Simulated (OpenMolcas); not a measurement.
# doublet PN+, step by step

We compute a single-point energy (UHF/STO-3G), then the energy (CASSCF(5,5)/STO-3G), then a single-point energy (CASPT2(5,5)/STO-3G), then a single-point energy (SC-NEVPT2(5,5)/STO-3G), then the energy (MRCI(5,5)/STO-3G) of doublet PN+. 

The calculation is run with OpenMolcas 26.06.

## Step 1: Starting point

PN+: 2 atoms, total charge +1, spin state doublet. SMILES of the parent species: `N#P`. The bond length is the one measured for the parent species. That shape belongs to the parent species and isn't relaxed for this state.

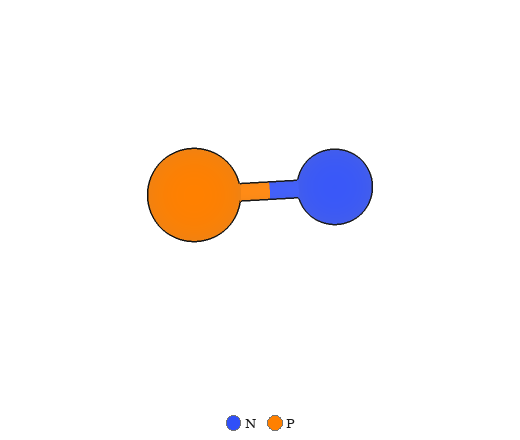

Viewed from a chosen angle; nitrogen blue, phosphorus orange.

## Step 2: The energy at UHF/STO-3G (run 1)

Contents of geom.xyz:

```xyz
2

N      0.000000     0.000000     0.000000
P      0.000000     0.000000     1.490866
```

Contents of step1.input:

```
* NP Hartree-Fock
>>> EXPORT MOLCAS_PRINT=2
&GATEWAY
BasLib=$CurrDir
Coord=geom.xyz
Basis=STO-3G
Group=NoSym
&SEWARD
&SCF
UHF
Charge=1
Spin=2
Scramble=0.25
PrOrbitals=1 1
```

The basis set STO-3G is read from a file made from the Basis Set Exchange's data (not shown).

On the command line:

```bash
$ export MOLCAS_MEM=1860
$ pymolcas step1.input > step1.log
```

Output, shortened:

```text
--- Start Module: gateway ---
[...]
--- Stop Module: gateway /rc=_RC_ALL_IS_WELL_ ---
--- Start Module: seward ---
[...]
      Basis functions           14
--- Stop Module: seward /rc=_RC_ALL_IS_WELL_ ---
--- Start Module: scf ---
[...]
       Convergence after  47 Iterations
[...]
::    Total SCF energy                               -390.3474943168
[...]
      Total spin, S                                     0.8941210657
[...]
      Total electronic charge=   21.000000
      Total            charge=    1.000000
[...]
      Dipole Moment (debye):
      Origin of the operator (angstrom)=    0.0000    0.0000    1.0267
                   X=  2.5695E-05               Y=  9.1519E-06               Z= -2.4182E-02           Total=  2.4182E-02
      Center of Charge (angstrom)
[...]
--- Stop Module: scf /rc=_RC_ALL_IS_WELL_ ---
[...]
```

It took 2.4 s on 1 thread of Arm Neoverse V1, shared host; peak memory 0.37 GiB.

## Step 3: The energy at CASSCF(5,5)/STO-3G (run 2)

geom.xyz is that of step 2.

Contents of step2.input:

```
* NP CASSCF
>>> EXPORT MOLCAS_PRINT=2

&GATEWAY
 BasLib
 $CurrDir
 Coord
 geom.xyz
 Basis
 STO-3G
 Group
 NoSym

&SEWARD

&RASSCF
 FileOrb
 $CurrDir/step1.UnaOrb
 Spin
 2
 Nactel
 5 0 0
 Inactive
 8
 Ras2
 5
 OrbListing
 Nothing
```

The basis set STO-3G is read from a file made from the Basis Set Exchange's data (not shown).

On the command line:

```bash
$ export MOLCAS_MEM=1860
$ pymolcas step2.input > step2.log
```

Output, shortened:

```text
--- Start Module: gateway ---
[...]
--- Stop Module: gateway /rc=_RC_ALL_IS_WELL_ ---
--- Start Module: seward ---
[...]
      Basis functions           14
--- Stop Module: seward /rc=_RC_ALL_IS_WELL_ ---
--- Start Module: rasscf ---
[...]
      Number of active orbitals                  5
[...]
      Spin quantum number                      0.5
[...]
      Active orbitals                            5
[...]
      Number of CSFs                            75
[...]
      Number of root(s) required                 1
[...]
      Convergence after 10 iterations
[...]
      printout of CI-coefficients larger than  0.05 for root  1
      energy=    -390.416815
      conf/sym  11111     Coeff  Weight
             1  22u00  -0.91824 0.84317
             6  2udu0  -0.12156 0.01478
             9  u2d0u   0.12156 0.01478
            16  2uud0  -0.08884 0.00789
            19  u2u0d   0.08884 0.00789
            30  20u20  -0.18425 0.03395
[...]
      Natural orbitals and occupation numbers for root  1
      sym 1:   1.860223   1.860223   1.000000   0.139777   0.139777
      ************************************************************************************************************************
      *                                                    Final results                                                     *
[...]
::    RASSCF root number  1 Total energy:   -390.41681531
[...]
      Total electronic charge=   21.000000
      Total            charge=    1.000000
[...]
      Dipole Moment (debye):
      Origin of the operator (angstrom)=    0.0000    0.0000    1.0267
                   X=  5.6726E-07               Y=  2.2509E-07               Z=  2.7923E-01           Total=  2.7923E-01
      Center of Charge (angstrom)
[...]
--- Stop Module: rasscf /rc=_RC_ALL_IS_WELL_ ---
[...]
```

Wall time 1.8 s (1 thread of Arm Neoverse V1, shared host); peak memory 0.37 GiB.

## Step 4: The energy at CASPT2(5,5)/STO-3G (run 3)

geom.xyz is that of step 3.

Contents of step3.inp:

```
&gateway
 baslib
 $CurrDir
 coord
 geom.xyz
 basis
 STO-3G
 group
 NoSym

&seward

&rasscf
 fileorb
 $CurrDir/step2.RasOrb
 spin
 2
 nactel
 5 0 0
 inactive
 8
 ras2
 5
 orblisting
 Nothing

&caspt2
 imaginary
 0.1
 frozen
 6
```

The basis set STO-3G is read from a file made from the Basis Set Exchange's data (not shown).

On the command line:

```bash
$ export MOLCAS_MEM=1860
$ pymolcas step3.inp > step3.log
```

Output:

```text
--- Start Module: gateway ---

                                              &GATEWAY

                       available to each process: 1.9 GB of memory, 1 thread

 Basis Set     1 Label: N.STO-3G
 Basis set is read from library:.
 basistype.tbl is not found

 Basis Set     2 Label: P.STO-3G
 Basis set is read from library:.
 basistype.tbl is not found

++    Symmetry information:
      ---------------------

                    Character Table for C1

                             E
                    a        1  x, y, xy, Rz, z, xz, Ry, yz, Rx, I
--

++    Basis set information:
      ----------------------

      Basis set label: N.STO-3G.........

      Electronic valence basis set:
      ------------------
      Associated Effective Charge   7.000000 au
      Associated Actual Charge      7.000000 au
      Nuclear Model: Point charge

      Shell  nPrim  nBasis  Cartesian Spherical Contaminant
         s       6       2        X
         p       3       1        X

      Basis set label: P.STO-3G.........

      Electronic valence basis set:
      ------------------
      Associated Effective Charge  15.000000 au
      Associated Actual Charge     15.000000 au
      Nuclear Model: Point charge

      Shell  nPrim  nBasis  Cartesian Spherical Contaminant
         s       9       3        X
         p       6       2        X
--

++    Molecular structure info:
      -------------------------

                    ************************************************
                    **** Cartesian Coordinates / bohr, angstrom ****
                    ************************************************

     Center  Label                x              y              z                     x              y              z
        1      N1               0.000000       0.000000       0.000000              0.000000       0.000000       0.000000
        2      P2               0.000000       0.000000       2.817328              0.000000       0.000000       1.490866
--

            Nuclear Potential Energy             37.26935023 au

--- Stop Module: gateway /rc=_RC_ALL_IS_WELL_ ---

--- Start Module: seward ---

                                              &SEWARD

                       available to each process: 1.9 GB of memory, 1 thread

               SEWARD will generate:
                  Multipole Moment integrals up to order  2
                  Kinetic Energy integrals
                  Nuclear Attraction integrals (point charge)
                  One-Electron Hamiltonian integrals
                  Velocity integrals
                  Orbital angular momentum around (  0.0000   0.0000   1.9402 )
                  Velocity quadrupole around (  0.0000   0.0000   1.9402 )
                  Two-Electron Repulsion integrals

                   Integrals are discarded if absolute value <: 1.00E-14
                   Integral cutoff threshold is set to       <: 1.00E-16

            Nuclear Potential Energy             37.26935023 au

      Basis set specifications :
      Symmetry species         a
      Basis functions           14

--- Stop Module: seward /rc=_RC_ALL_IS_WELL_ ---

--- Start Module: rasscf ---

                                              &RASSCF

                       available to each process: 1.9 GB of memory, 1 thread

      Header of the ONEINT file:
      --------------------------

      OrdInt status: non-squared

      Cartesian coordinates in angstrom:
      -----------------------------------------------------
      No.  Label        X            Y            Z
      -----------------------------------------------------
       1   N1         0.00000000   0.00000000   0.00000000
       2   P2         0.00000000   0.00000000   1.49086600
      -----------------------------------------------------
      Nuclear repulsion energy =   37.26935023

++    Wave function specifications:
      -----------------------------

      Number of closed shell electrons          16
      Number of electrons in active shells       5
      Max number of holes in RAS1 space          0
      Max nr of electrons in RAS3 space          0
      Number of inactive orbitals                8
      Number of active orbitals                  5
      Number of secondary orbitals               1
      Spin quantum number                      0.5
      State symmetry                             1
--

++    Orbital specifications:
      -----------------------

      Symmetry species                           1
                                                 a
      Frozen orbitals                            0
      Inactive orbitals                          8
      Active orbitals                            5
      RAS1 orbitals                              0
      RAS2 orbitals                              5
      RAS3 orbitals                              0
      Secondary orbitals                         1
      Deleted orbitals                           0
      Number of basis functions                 14
--

++    CI expansion specifications:
      ----------------------------

      Number of CSFs                            75
      Number of determinants                   100
      Number of root(s) required                 1
      Root chosen for geometry opt.              1
      CI root used                               1

      highest root included in the CI            1
      max. size of the explicit Hamiltonian     75
--

++    Optimization specifications:
      ----------------------------

      RASSCF algorithm: Conventional
      Maximum number of macro iterations       200
      Maximum number of SX iterations          100
      Threshold for RASSCF energy            1.000E-08
      Threshold for max MO rotation          1.000E-01
      Threshold for max BLB element          1.000E-04
      Level shift parameter                  5.000E-01
      Make Quasi-Newton update
--

      The MO-coefficients are taken from the file:
      step2.RasOrb
      Title: RASSCF average (pseudo-natural) orbitals

      Total molecular charge    1.00

      ************************************************************************************************************************
      *                                            Wave function control section                                             *
      ************************************************************************************************************************

                                         RASSCF iterations: Energy and convergence statistics
                                         ----------------------------------------------------

          iter iter root      energy       change     param      element    value   shift minimum  type update hh:mm:ss
 Nr of preliminary CI iterations:   1
        1   1    3    1  -390.41681531    0.00E+00  -2.49E-06    7  11 1  2.71E-06   0.20   0.00    SX    NO    0:00:00
        2   1    2    1  -390.41681531   -1.54E-11   1.07E-06    7  11 1  1.14E-06   0.20   0.00    SX    NO    0:00:00
        3   1    2    1  -390.41681531   -3.07E-12   5.60E-07    8  14 1 -5.87E-07   0.20   0.00    SX    NO    0:00:00
        4   1    2    1  -390.41681531   -1.14E-12   3.38E-07    8  14 1 -3.44E-07   0.20   0.00    SX    NO    0:00:00
      Convergence after  4 iterations
        5   1    2    1  -390.41681531   -3.98E-13   3.38E-07    8  14 1 -2.08E-07   0.20   0.00    SX    NO    0:00:00

      ************************************************************************************************************************
                                                      Wave function printout:
                       occupation of active orbitals, and spin coupling of open shells (u,d: Spin up or down)
      ************************************************************************************************************************

      Note: transformation to natural orbitals
      has been made, which may change the order of the CSFs.

      printout of CI-coefficients larger than  0.05 for root  1
      energy=    -390.416815
      conf/sym  11111     Coeff  Weight
             1  22u00  -0.91824 0.84317
             6  2udu0  -0.12160 0.01479
             9  u2d0u   0.12160 0.01479
            16  2uud0  -0.08887 0.00790
            19  u2u0d   0.08887 0.00790
            30  20u20  -0.18437 0.03399
            35  ududu   0.08067 0.00651
            36  uduud   0.13973 0.01952
            41  02u02  -0.18437 0.03399
            66  uuudd  -0.08311 0.00691
            75  00u22  -0.05994 0.00359

      Natural orbitals and occupation numbers for root  1
      sym 1:   1.860223   1.860223   1.000000   0.139777   0.139777

      ************************************************************************************************************************
      *                                                    Final results                                                     *
      ************************************************************************************************************************

++    Final optimization conditions:
      ------------------------------

      Average CI energy                            -390.41681531
      RASSCF energy for state  1                   -390.41681531
      Super-CI energy                                -0.00000000
      RASSCF energy change                           -0.00000000
      Max change in MO coefficients               3.903E-07
      Max non-diagonal density matrix element     3.378E-07
      Maximum BLB matrix element                 -2.077E-07
      (orbital pair   8,  14 in symmetry   1)
      Norm of electronic gradient            3.669E-07
--

      Final state energy(ies):
      ------------------------

::    RASSCF root number  1 Total energy:   -390.41681531
      Von Neumann Entropy (Root   1) =  1.23102

      Mulliken population analysis for root number:  1
      -----------------------------------------------

++    Molecular charges:
      ------------------

      Mulliken charges per centre
      ---------------------------

                N1      P2
      Total    7.0322 13.9678

      N-E     -0.0322  1.0322

      Total electronic charge=   21.000000

      Total            charge=    1.000000
--

      Expectation values of various properties for root number:  1
      -----------------------------------------------------------

++    Molecular properties:
      ---------------------

      Charge (e):
                      =    1.0000
      Dipole Moment (debye):
      Origin of the operator (angstrom)=    0.0000    0.0000    1.0267
                   X=  1.7406E-07               Y=  1.5664E-07               Z=  2.7925E-01           Total=  2.7925E-01
      Center of Charge (angstrom)
                     X=    0.00000004               Y=    0.00000003               Z=    1.08483886
      Quadrupole Moment (debye*angstrom):
      Origin of the operator (angstrom)=    0.0000    0.0000    1.0267
                  XX= -1.3338E+01              XY=  6.9296E-14              XZ= -2.7536E-08              YY= -1.3338E+01
                  YZ= -2.9104E-07              ZZ= -1.1283E+01
      In traceless form (debye*angstrom)
                  XX= -1.0277E+00              XY=  1.0394E-13              XZ= -4.1304E-08              YY= -1.0277E+00
                  YZ= -4.3656E-07              ZZ=  2.0553E+00
--

      Mulliken spin population analysis for root number:  1
      ---------------------------------------------------

++    Molecular charges:
      ------------------

      Mulliken spin population per centre
      ---------------------------

                N1      P2
      Total    1.1534 -0.1534

      Total electronic spin=    1.000000
--

      Average orbitals are written to the RASORB file
      Natural orbitals for root   1 are written to the RASORB.1 file
      Spin density orbitals for root   1 are written to the SPDORB.1 file

--- Stop Module: rasscf /rc=_RC_ALL_IS_WELL_ ---

--- Start Module: caspt2 ---

                                              &CASPT2

                       available to each process: 1.9 GB of memory, 1 thread

 ###############################################################################
 ###    WARNING: User changed nr of frozen orbitals.                         ###
 ###############################################################################

++    Wave function specifications:
      -----------------------------

      Number of closed shell electrons           4
      Number of electrons in active shells       5
      Max number of holes in RAS1 space          0
      Max number of electrons in RAS3 space      0
      Number of inactive orbitals                2
      Number of active orbitals                  5
      Number of secondary orbitals               1
      Spin quantum number                      0.5
      State symmetry                             1
      Number of CSFs                            75
      Number of CASSCF root(s) available         1
      CASPT2 state passed to geometry opt.       1
      A file JOBMIX will be created
      This is a CASSCF or RASSCF reference function
--

++    Orbital specifications:
      -----------------------

      Symmetry species                           1
                                                 a
      Frozen orbitals                            6
      Inactive orbitals                          2
      Active orbitals                            5
      Secondary orbitals                         1
      Deleted orbitals                           0
      Number of basis functions                 14
--

++    CASPT2 specifications:
      ----------------------

      Type of calculation                        SS-CASPT2
      Fock operator                              state-specific
      IPEA shift                                 0.25
      Real shift                                 0.00
      Imaginary shift                            0.10
      The input orbitals will be transformed to quasi-canonical
--

--------------------------------------------------------------------------------
 Estimated memory requirements:
  POLY3 :                   254030
  RHS:                      258503
  SIGMA :                   251000
  PRPCTL:                        0
 Available workspace:    232488736

++ CASPT2 computation for group   1

********************************************************************************
 Multi-State initialization phase begins for group   1
--------------------------------------------------------------------------------
********************************************************************************
 Compute H0 matrices for state    1
--------------------------------------------------------------------------------
--------------------------------------------------------------------------------
 H0 matrices have been computed.

********************************************************************************
  CASPT2 EQUATION SOLUTION
--------------------------------------------------------------------------------
 Invalid disk address                    -8
 I/O error in DaFile_checkarg
 Unit =                    45

--- Stop Module: caspt2 /rc=-6 ---

.########################.
.# Non-zero return code #.
.########################.

    Timing: Wall=1.48 User=1.17 System=0.31
```

It took 1.7 s on 1 thread of Arm Neoverse V1, shared host; peak memory 0.37 GiB.

The job broke off with an error.

[end of part 1 of 2]
